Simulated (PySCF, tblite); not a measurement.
# C₃H₁₆AlF₃Ge₅O, an adsorbate on a surface model (Ge 5-ring): infrared bands, NMR shifts and interaction energy, part 3 of 4

tblite 0.8.0 and PySCF 2.14.0. Atoms count from 0, parts from 1. Earlier steps stand in the parts before.

### Step 5. Counterpoise and decomposition: PBE0-D3(BJ)/def2-SVP

Job settings and geometry (Å):

```
{"job": {"kind": "inter", "xc": "PBE0", "basis": "def2-SVP", "disp": "d3bj", "pairs": false}, "charge": 0, "multiplicity": 1, "parts": [{"atoms": "0-23", "charge": 0, "multiplicity": 1}, {"atoms": "24-28", "charge": 0, "multiplicity": 1}]}
Ge    -1.522727     1.813925     0.021034
Ge     0.448298     2.428086     1.269025
Ge     0.999710     0.626727     2.777450
Ge    -0.563418    -1.178983     2.438005
Ge    -2.039558    -0.478592     0.639512
O     -1.405064    -1.390664    -0.730131
Al    -0.050052    -1.734529    -1.653509
C      1.580621    -0.705698    -1.095851
C     -0.316577    -3.069279    -3.098116
H     -1.234064     1.877037    -1.470081
H     -2.621550     2.853464     0.181587
H      0.249146     3.722272     2.039042
H      1.617121     2.797055     0.370694
H      0.995435     1.120817     4.214626
H      2.444600     0.177242     2.627082
H      0.196551    -2.412930     1.976303
H     -1.179793    -1.649861     3.745927
H     -3.518169    -0.922299     0.683438
H      1.411620     0.377416    -1.175495
H      2.472910    -0.931388    -1.682581
H      1.832539    -0.898614    -0.043352
H      0.619451    -3.280398    -3.617227
H     -1.035418    -2.720817    -3.844631
H     -0.703662    -4.016665    -2.713169
F     -3.935188     1.527417     2.183198
C     -3.281716     1.305079     3.315503
F     -2.005144     1.647889     3.124685
F     -3.316951     0.002942     3.563902
H     -3.718386     1.882185     4.148093
```

Method: PBE0-D3(BJ)/def2-SVP interaction energy, counterpoise and uncorrected, gas phase.

The log of the run:

```text
part 1, own basis, geometry of the cluster
coarse grid: 96056 points
cycle   1  E = -10784.7082359324  dE = -2.461e+00  |g| = 1.175e+00  |ddm| = 4.996e+00
cycle   2  E = -10783.8937549629  dE =  8.145e-01  |g| = 2.234e+00  |ddm| = 3.019e+00
cycle   3  E = -10784.9073517929  dE = -1.014e+00  |g| = 4.240e-01  |ddm| = 2.543e+00
cycle   4  E = -10784.9428754760  dE = -3.552e-02  |g| = 8.400e-02  |ddm| = 4.442e-01
cycle   5  E = -10784.9441271186  dE = -1.252e-03  |g| = 2.170e-02  |ddm| = 9.911e-02
cycle   6  E = -10784.9442741204  dE = -1.470e-04  |g| = 5.160e-03  |ddm| = 3.432e-02
cycle   7  E = -10784.9442824710  dE = -8.351e-06  |g| = 1.408e-03  |ddm| = 8.390e-03
final grid: 191288 points
cycle   8  E = -10784.9442534037  dE =  1.025e-07  |g| = 1.694e-03  |ddm| = 5.168e-03
cycle   9  E = -10784.9442528866  dE =  5.171e-07  |g| = 2.222e-03  |ddm| = 4.539e-03
cycle  10  E = -10784.9442542648  dE = -1.378e-06  |g| = 2.279e-04  |ddm| = 2.483e-03
cycle  11  E = -10784.9442542755  dE = -1.072e-08  |g| = 5.168e-05  |ddm| = 2.541e-04
cycle  12  E = -10784.9442542760  dE = -5.457e-10  |g| = 8.224e-06  |ddm| = 5.128e-05
converged SCF energy = -10784.9442542760

part 2, own basis, geometry of the cluster
coarse grid: 4968 points
cycle   1  E = -337.4904406440  dE =  5.854e-01  |g| = 8.385e-01  |ddm| = 2.167e+00
cycle   2  E = -337.3864782548  dE =  1.040e-01  |g| = 1.180e+00  |ddm| = 1.211e+00
cycle   3  E = -337.6102475876  dE = -2.238e-01  |g| = 2.242e-02  |ddm| = 7.150e-01
cycle   4  E = -337.6103158262  dE = -6.824e-05  |g| = 8.181e-03  |ddm| = 1.659e-02
cycle   5  E = -337.6103247780  dE = -8.952e-06  |g| = 3.078e-03  |ddm| = 6.814e-03
final grid: 51392 points
cycle   6  E = -337.6538588487  dE = -1.691e-05  |g| = 6.491e-03  |ddm| = 1.110e-02
cycle   7  E = -337.6538538803  dE =  4.968e-06  |g| = 8.681e-03  |ddm| = 9.325e-03
cycle   8  E = -337.6538662906  dE = -1.241e-05  |g| = 3.982e-04  |ddm| = 5.170e-03
cycle   9  E = -337.6538663212  dE = -3.056e-08  |g| = 1.087e-04  |ddm| = 3.983e-04
cycle  10  E = -337.6538663229  dE = -1.670e-09  |g| = 4.814e-05  |ddm| = 8.968e-05
cycle  11  E = -337.6538663232  dE = -3.484e-10  |g| = 6.281e-06  |ddm| = 3.047e-05
converged SCF energy = -337.6538663232

part 1, own basis, relaxed alone
coarse grid: 96056 points
cycle   1  E = -10784.7131539722  dE = -2.470e+00  |g| = 1.170e+00  |ddm| = 4.987e+00
cycle   2  E = -10783.9566330180  dE =  7.565e-01  |g| = 2.180e+00  |ddm| = 3.095e+00
cycle   3  E = -10784.9106878094  dE = -9.541e-01  |g| = 4.176e-01  |ddm| = 2.628e+00
cycle   4  E = -10784.9451541094  dE = -3.447e-02  |g| = 7.705e-02  |ddm| = 4.324e-01
cycle   5  E = -10784.9462110447  dE = -1.057e-03  |g| = 2.060e-02  |ddm| = 9.229e-02
cycle   6  E = -10784.9463446880  dE = -1.336e-04  |g| = 4.738e-03  |ddm| = 3.252e-02
cycle   7  E = -10784.9463519356  dE = -7.248e-06  |g| = 1.354e-03  |ddm| = 7.966e-03
final grid: 191288 points
cycle   8  E = -10784.9462577411  dE =  6.261e-08  |g| = 1.632e-03  |ddm| = 5.214e-03
cycle   9  E = -10784.9462573141  dE =  4.271e-07  |g| = 2.082e-03  |ddm| = 4.307e-03
cycle  10  E = -10784.9462585462  dE = -1.232e-06  |g| = 1.586e-04  |ddm| = 2.354e-03
cycle  11  E = -10784.9462585513  dE = -5.086e-09  |g| = 4.430e-05  |ddm| = 1.876e-04
cycle  12  E = -10784.9462585517  dE = -3.565e-10  |g| = 9.288e-06  |ddm| = 4.482e-05
converged SCF energy = -10784.9462585517

part 2, own basis, relaxed alone
coarse grid: 4968 points
cycle   1  E = -337.4931466843  dE =  5.896e-01  |g| = 8.360e-01  |ddm| = 2.170e+00
cycle   2  E = -337.3913916888  dE =  1.018e-01  |g| = 1.172e+00  |ddm| = 1.202e+00
cycle   3  E = -337.6119865389  dE = -2.206e-01  |g| = 2.221e-02  |ddm| = 7.096e-01
cycle   4  E = -337.6120553912  dE = -6.885e-05  |g| = 7.234e-03  |ddm| = 1.609e-02
cycle   5  E = -337.6120631639  dE = -7.773e-06  |g| = 1.580e-03  |ddm| = 5.877e-03
final grid: 51392 points
cycle   6  E = -337.6540874927  dE = -1.549e-05  |g| = 4.979e-03  |ddm| = 1.004e-02
cycle   7  E = -337.6540855343  dE =  1.958e-06  |g| = 6.243e-03  |ddm| = 7.471e-03
cycle   8  E = -337.6540923267  dE = -6.792e-06  |g| = 5.012e-04  |ddm| = 3.914e-03
cycle   9  E = -337.6540923707  dE = -4.404e-08  |g| = 6.617e-05  |ddm| = 4.200e-04
cycle  10  E = -337.6540923713  dE = -6.000e-10  |g| = 2.121e-05  |ddm| = 4.486e-05
converged SCF energy = -337.6540923713

cluster
final grid: 242680 points
cycle   1  E = -11122.5989477636  dE = -1.271e-02  |g| = 4.393e-02  |ddm| = 8.069e-01
cycle   2  E = -11122.5989349936  dE =  1.277e-05  |g| = 4.615e-02  |ddm| = 7.210e-02
cycle   3  E = -11122.5992714081  dE = -3.364e-04  |g| = 6.467e-03  |ddm| = 3.555e-02
cycle   4  E = -11122.5992786151  dE = -7.207e-06  |g| = 1.511e-03  |ddm| = 5.932e-03
cycle   5  E = -11122.5992789610  dE = -3.459e-07  |g| = 7.613e-04  |ddm| = 1.885e-03
cycle   6  E = -11122.5992790590  dE = -9.805e-08  |g| = 2.377e-04  |ddm| = 7.878e-04
cycle   7  E = -11122.5992790698  dE = -1.079e-08  |g| = 5.582e-05  |ddm| = 2.325e-04
cycle   8  E = -11122.5992790704  dE = -5.984e-10  |g| = 8.797e-06  |ddm| = 5.242e-05
converged SCF energy = -11122.5992790704

part 1 in the basis of the cluster
final grid: 242680 points
cycle   1  E = -10784.9451936880  dE = -9.655e-04  |g| = 2.281e-03  |ddm| = 1.440e-01
cycle   2  E = -10784.9451955142  dE = -1.826e-06  |g| = 1.358e-03  |ddm| = 6.918e-03
cycle   3  E = -10784.9451958709  dE = -3.568e-07  |g| = 5.668e-04  |ddm| = 2.215e-03
cycle   4  E = -10784.9451959446  dE = -7.369e-08  |g| = 2.977e-04  |ddm| = 8.326e-04
cycle   5  E = -10784.9451959603  dE = -1.570e-08  |g| = 4.797e-05  |ddm| = 2.626e-04
cycle   6  E = -10784.9451959609  dE = -5.512e-10  |g| = 1.064e-05  |ddm| = 6.004e-05
converged SCF energy = -10784.9451959609

part 2 in the basis of the cluster
final grid: 242680 points
cycle   1  E = -337.6623739225  dE = -8.509e-03  |g| = 2.470e-02  |ddm| = 5.968e-01
cycle   2  E = -337.6624352100  dE = -6.129e-05  |g| = 2.096e-02  |ddm| = 3.541e-02
cycle   3  E = -337.6624992936  dE = -6.408e-05  |g| = 4.839e-03  |ddm| = 1.604e-02
cycle   4  E = -337.6625027607  dE = -3.467e-06  |g| = 1.367e-03  |ddm| = 3.749e-03
cycle   5  E = -337.6625031215  dE = -3.608e-07  |g| = 1.967e-04  |ddm| = 1.156e-03
cycle   6  E = -337.6625031271  dE = -5.628e-09  |g| = 5.705e-05  |ddm| = 1.495e-04
cycle   7  E = -337.6625031277  dE = -5.351e-10  |g| = 3.219e-06  |ddm| = 4.257e-05
converged SCF energy = -337.6625031277

Interaction energy (kcal/mol)
  counterpoise        1.677
  uncorrected        -4.351
  dispersion part    -3.606
  deformation         1.105
  binding             2.782

Decomposition of the uncorrected value (kcal/mol)
  electrostatic      -7.539
  Pauli              14.978
  orbital            -8.183
  dispersion         -3.606

Charge of each part in the cluster: -0.031 0.031
```

Wall time 3.8 min (1 thread of AMD EPYC 9R45, shared host); peak memory 2 GiB.

Contacts at this geometry (a selection, picked against the atoms' radii; other short pairs can be missing):

| atoms | distance (Å) | kind (by distance and angle) | angle (°) |
| --- | --- | --- | --- |
| Ge0···F26 | 3.15 | tetrel bond | 178 |
| Ge4···F24 | 3.16 | tetrel bond | 157 |
| Ge1···F26 | 3.17 | tetrel bond | 180 |
| Ge2···F26 | 3.19 | tetrel bond | 178 |
| Ge4···F27 | 3.23 | tetrel bond | 157 |
| Ge3···F26 | 3.25 | tetrel bond | 173 |
| Ge4···F26 | 3.27 | tetrel bond | 157 |

The decomposition goes in steps from the parts' own densities: electrostatics between them unchanged, then the rise on making their orbitals orthogonal (called Pauli here; it holds the exchange-correlation between the parts too, so it can be small or negative at long range), then orbital relaxation, then the dispersion term. Charges of the parts share the cluster's density out in proportion to the parts' own densities.

The SCF energies in the log hold no dispersion term; the tabulated energies do.

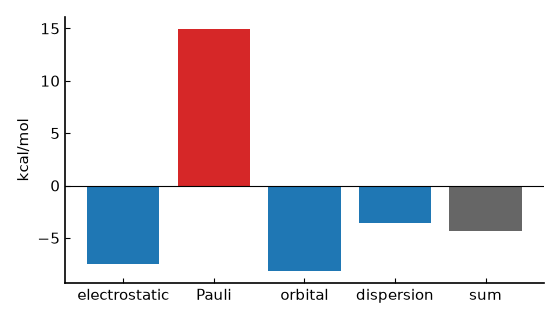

The terms of the uncorrected interaction energy.

The parts:

| part | SMILES | deformation (kcal/mol) | HOMO alone (eV) | charge in the cluster (e) |
| --- | --- | --- | --- | --- |
| 1 | [CH3][Al]([CH3])[O][GeH]1[GeH2][GeH2][GeH2][GeH2]1 | 0.96 | -7.13 | -0.031 |
| 2 | FC(F)F | 0.14 | -11.11 | 0.031 |

### Step 6. Interaction energy: PBE-D3(BJ)/def2-SVP

Settings changed since step 5:

```diff
@@ -1,2 +1,2 @@
-{"job": {"kind": "inter", "xc": "PBE0", "basis": "def2-SVP", "disp": "d3bj", "pairs": false}, "charge": 0, "multiplicity": 1, "parts": [{"atoms": "0-23", "charge": 0, "multiplicity": 1}, {"atoms": "24-28", "charge": 0, "multiplicity": 1}]}
+{"job": {"kind": "inter", "xc": "PBE", "basis": "def2-SVP", "disp": "d3bj"}, "charge": 0, "multiplicity": 1, "parts": [{"atoms": "0-23", "charge": 0, "multiplicity": 1}, {"atoms": "24-28", "charge": 0, "multiplicity": 1}]}
 Ge    -1.522727     1.813925     0.021034
```

Level: PBE-D3(BJ)/def2-SVP interaction energy, counterpoise and uncorrected, gas phase.

The log of the run:

```text
part 1, own basis, geometry of the cluster
coarse grid: 96056 points
cycle   1  E = -10784.2254927514  dE = -2.344e+00  |g| = 1.537e+00  |ddm| = 5.118e+00
cycle   2  E = -10779.7933746986  dE =  4.432e+00  |g| = 3.864e+00  |ddm| = 6.808e+00
cycle   3  E = -10784.2716468572  dE = -4.478e+00  |g| = 1.184e+00  |ddm| = 6.666e+00
cycle   4  E = -10784.6013190542  dE = -3.297e-01  |g| = 1.520e-01  |ddm| = 1.231e+00
cycle   5  E = -10784.6037134061  dE = -2.394e-03  |g| = 1.507e-01  |ddm| = 4.639e-01
cycle   6  E = -10784.6099387080  dE = -6.225e-03  |g| = 2.546e-02  |ddm| = 2.079e-01
cycle   7  E = -10784.6101337226  dE = -1.950e-04  |g| = 8.852e-03  |ddm| = 4.660e-02
cycle   8  E = -10784.6101604497  dE = -2.673e-05  |g| = 2.303e-03  |ddm| = 1.404e-02
cycle   9  E = -10784.6101617458  dE = -1.296e-06  |g| = 4.995e-04  |ddm| = 3.226e-03
final grid: 191288 points
cycle  10  E = -10784.6101252450  dE = -1.428e-07  |g| = 7.153e-04  |ddm| = 5.136e-03
cycle  11  E = -10784.6101249439  dE =  3.012e-07  |g| = 1.327e-03  |ddm| = 2.410e-03
cycle  12  E = -10784.6101253700  dE = -4.261e-07  |g| = 3.248e-04  |ddm| = 1.534e-03
cycle  13  E = -10784.6101253921  dE = -2.217e-08  |g| = 5.541e-05  |ddm| = 3.392e-04
cycle  14  E = -10784.6101253930  dE = -8.222e-10  |g| = 7.947e-06  |ddm| = 7.983e-05
converged SCF energy = -10784.6101253930

part 2, own basis, geometry of the cluster
coarse grid: 4968 points
cycle   1  E = -337.4798135740  dE =  5.691e-01  |g| = 8.354e-01  |ddm| = 2.234e+00
cycle   2  E = -337.2054287321  dE =  2.744e-01  |g| = 1.559e+00  |ddm| = 1.465e+00
cycle   3  E = -337.5927913497  dE = -3.874e-01  |g| = 3.721e-02  |ddm| = 9.734e-01
cycle   4  E = -337.5930339125  dE = -2.426e-04  |g| = 1.921e-02  |ddm| = 4.845e-02
cycle   5  E = -337.5931048347  dE = -7.092e-05  |g| = 6.952e-03  |ddm| = 1.905e-02
cycle   6  E = -337.5931115029  dE = -6.668e-06  |g| = 2.584e-03  |ddm| = 5.478e-03
final grid: 51392 points
cycle   7  E = -337.6515502699  dE = -1.907e-05  |g| = 1.106e-02  |ddm| = 1.496e-02
cycle   8  E = -337.6515060995  dE =  4.417e-05  |g| = 1.984e-02  |ddm| = 1.820e-02
cycle   9  E = -337.6515702933  dE = -6.419e-05  |g| = 6.211e-04  |ddm| = 1.194e-02
cycle  10  E = -337.6515703341  dE = -4.085e-08  |g| = 3.951e-04  |ddm| = 6.246e-04
cycle  11  E = -337.6515703591  dE = -2.493e-08  |g| = 1.402e-05  |ddm| = 2.489e-04
cycle  12  E = -337.6515703591  dE = -2.962e-11  |g| = 8.366e-06  |ddm| = 2.205e-05
converged SCF energy = -337.6515703591

part 1, own basis, relaxed alone
coarse grid: 96056 points
cycle   1  E = -10784.2298713618  dE = -2.351e+00  |g| = 1.534e+00  |ddm| = 5.109e+00
cycle   2  E = -10780.0176478857  dE =  4.212e+00  |g| = 3.784e+00  |ddm| = 5.882e+00
cycle   3  E = -10784.2691922645  dE = -4.252e+00  |g| = 1.195e+00  |ddm| = 5.714e+00
cycle   4  E = -10784.6016332559  dE = -3.324e-01  |g| = 1.646e-01  |ddm| = 1.193e+00
cycle   5  E = -10784.6056658299  dE = -4.033e-03  |g| = 1.505e-01  |ddm| = 4.694e-01
cycle   6  E = -10784.6118142627  dE = -6.148e-03  |g| = 2.415e-02  |ddm| = 2.023e-01
cycle   7  E = -10784.6119849363  dE = -1.707e-04  |g| = 9.583e-03  |ddm| = 4.611e-02
cycle   8  E = -10784.6120162836  dE = -3.135e-05  |g| = 2.585e-03  |ddm| = 1.530e-02
cycle   9  E = -10784.6120178722  dE = -1.589e-06  |g| = 7.117e-04  |ddm| = 3.612e-03
final grid: 191288 points
cycle  10  E = -10784.6118980228  dE =  1.454e-07  |g| = 1.453e-03  |ddm| = 5.531e-03
cycle  11  E = -10784.6118957931  dE =  2.230e-06  |g| = 3.530e-03  |ddm| = 4.915e-03
cycle  12  E = -10784.6118984775  dE = -2.684e-06  |g| = 4.306e-04  |ddm| = 3.541e-03
cycle  13  E = -10784.6118985252  dE = -4.767e-08  |g| = 5.958e-05  |ddm| = 5.095e-04
cycle  14  E = -10784.6118985262  dE = -1.011e-09  |g| = 9.889e-06  |ddm| = 8.349e-05
cycle  15  E = -10784.6118985262  dE = -2.183e-11  |g| = 3.747e-06  |ddm| = 1.390e-05
converged SCF energy = -10784.6118985262

part 2, own basis, relaxed alone
coarse grid: 4968 points
cycle   1  E = -337.4827033476  dE =  5.727e-01  |g| = 8.333e-01  |ddm| = 2.238e+00
cycle   2  E = -337.2133566221  dE =  2.693e-01  |g| = 1.548e+00  |ddm| = 1.454e+00
cycle   3  E = -337.5949000892  dE = -3.815e-01  |g| = 3.649e-02  |ddm| = 9.647e-01
cycle   4  E = -337.5951466851  dE = -2.466e-04  |g| = 1.689e-02  |ddm| = 4.734e-02
cycle   5  E = -337.5952096932  dE = -6.301e-05  |g| = 3.595e-03  |ddm| = 1.751e-02
cycle   6  E = -337.5952118306  dE = -2.137e-06  |g| = 5.371e-04  |ddm| = 2.750e-03
final grid: 51392 points
cycle   7  E = -337.6517181209  dE = -1.868e-05  |g| = 8.654e-03  |ddm| = 1.362e-02
cycle   8  E = -337.6516923679  dE =  2.575e-05  |g| = 1.516e-02  |ddm| = 1.457e-02
cycle   9  E = -337.6517314679  dE = -3.910e-05  |g| = 5.817e-04  |ddm| = 9.165e-03
cycle  10  E = -337.6517315422  dE = -7.428e-08  |g| = 1.203e-04  |ddm| = 6.807e-04
cycle  11  E = -337.6517315445  dE = -2.344e-09  |g| = 1.425e-05  |ddm| = 8.606e-05
cycle  12  E = -337.6517315445  dE =  3.411e-12  |g| = 1.472e-05  |ddm| = 1.769e-05
converged SCF energy = -337.6517315445

cluster
final grid: 242680 points
cycle   1  E = -11122.2631586055  dE = -1.492e-02  |g| = 6.606e-02  |ddm| = 1.036e+00
cycle   2  E = -11122.2623762116  dE =  7.824e-04  |g| = 9.751e-02  |ddm| = 1.627e-01
cycle   3  E = -11122.2639195346  dE = -1.543e-03  |g| = 1.297e-02  |ddm| = 8.166e-02
cycle   4  E = -11122.2639522729  dE = -3.274e-05  |g| = 3.566e-03  |ddm| = 1.413e-02
cycle   5  E = -11122.2639539448  dE = -1.672e-06  |g| = 2.061e-03  |ddm| = 4.478e-03
cycle   6  E = -11122.2639547533  dE = -8.085e-07  |g| = 4.191e-04  |ddm| = 2.071e-03
cycle   7  E = -11122.2639547835  dE = -3.024e-08  |g| = 1.976e-04  |ddm| = 5.431e-04
cycle   8  E = -11122.2639547908  dE = -7.300e-09  |g| = 2.242e-05  |ddm| = 1.742e-04
cycle   9  E = -11122.2639547909  dE = -1.237e-10  |g| = 7.805e-06  |ddm| = 3.543e-05
converged SCF energy = -11122.2639547909

part 1 in the basis of the cluster
final grid: 242680 points
cycle   1  E = -10784.6109909474  dE = -8.937e-04  |g| = 1.388e-03  |ddm| = 1.328e-01
cycle   2  E = -10784.6109905982  dE =  3.491e-07  |g| = 1.695e-03  |ddm| = 4.213e-03
cycle   3  E = -10784.6109913816  dE = -7.834e-07  |g| = 5.311e-04  |ddm| = 2.599e-03
cycle   4  E = -10784.6109914354  dE = -5.381e-08  |g| = 2.150e-04  |ddm| = 6.301e-04
cycle   5  E = -10784.6109914439  dE = -8.473e-09  |g| = 8.664e-05  |ddm| = 3.074e-04
cycle   6  E = -10784.6109914458  dE = -1.884e-09  |g| = 1.623e-05  |ddm| = 1.110e-04
cycle   7  E = -10784.6109914459  dE = -6.003e-11  |g| = 4.232e-06  |ddm| = 2.644e-05
converged SCF energy = -10784.6109914459

part 2 in the basis of the cluster
final grid: 242680 points
cycle   1  E = -337.6622579459  dE = -1.069e-02  |g| = 3.704e-02  |ddm| = 7.633e-01
cycle   2  E = -337.6621075305  dE =  1.504e-04  |g| = 4.923e-02  |ddm| = 6.803e-02
cycle   3  E = -337.6624666241  dE = -3.591e-04  |g| = 8.269e-03  |ddm| = 3.646e-02
cycle   4  E = -337.6624790015  dE = -1.238e-05  |g| = 1.316e-03  |ddm| = 6.756e-03
cycle   5  E = -337.6624792670  dE = -2.655e-07  |g| = 6.589e-04  |ddm| = 1.414e-03
cycle   6  E = -337.6624793348  dE = -6.785e-08  |g| = 1.459e-04  |ddm| = 5.098e-04
cycle   7  E = -337.6624793389  dE = -4.090e-09  |g| = 5.299e-06  |ddm| = 1.377e-04
cycle   8  E = -337.6624793389  dE = -4.491e-12  |g| = 8.838e-07  |ddm| = 5.676e-06
converged SCF energy = -337.6624793389

Interaction energy (kcal/mol)
  counterpoise        2.323
  uncorrected        -5.087
  dispersion part    -3.649
  deformation         0.897
  binding             3.220

Decomposition of the uncorrected value (kcal/mol)
  electrostatic      -7.473
  Pauli              15.897
  orbital            -9.862
  dispersion         -3.649

Charge of each part in the cluster: -0.033 0.033
```

Wall time 4.5 min (1 thread of AMD EPYC 9R45, shared host); peak memory 1.1 GiB.

Counterpoise interaction energy: 2.32 kcal/mol.

(Continued in part 4 of 4.)
